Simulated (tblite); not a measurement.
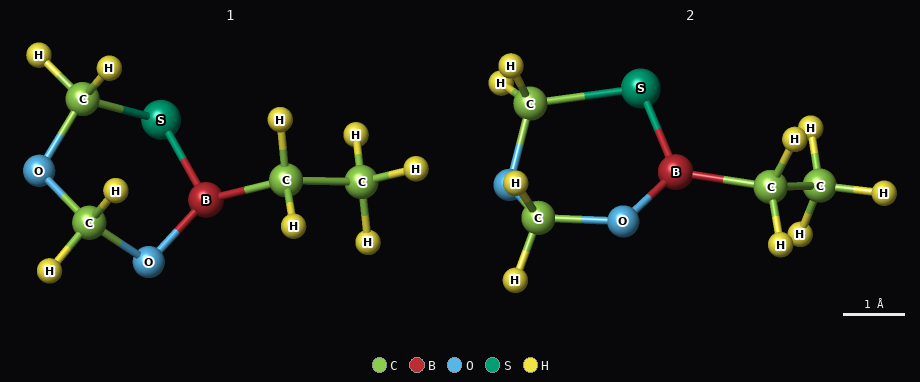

Two geometries of C$_{4}$H$_{9}$BO$_{2}$S, drawn at one scale. One is the start of a relaxation, the other its converged end. Style: ball-and-stick. Shown at a tilt.

The calculation used GFN2-xTB geometry optimisation, gas phase (tblite). 

> Which of the two is the end point?

Structure 2 is the relaxed one. The largest move after the best rigid fit is that of an O atom, 1.18 Å. By element the largest moves are O 1.18 Å, S 1.05 Å, H 1.01 Å, B 0.91 Å, C 0.45 Å. Some distances before and after: B–O 1.464 → 1.340 Å, B–S 1.881 → 1.820 Å, C–O 1.428 → 1.389 Å, C–H 1.129 → 1.098 Å. Among the angles between lasting bonds that change: B–O–C 107.7° → 126.0°, B–S–C 89.9° → 98.0°, O–B–S 115.2° → 121.5°. Among other motions, torsion angles change about B–O by about 75°, B–S by about 65°, C–O by about 40°. After 97 geometry steps the energy has fallen by 1.375 eV.

The GFN2-xTB geometry optimisation behind this (17 atoms in its input) took 1.1 s on one thread of Arm Neoverse N1, with a peak memory of 0.18 GiB. The host was shared with other jobs.
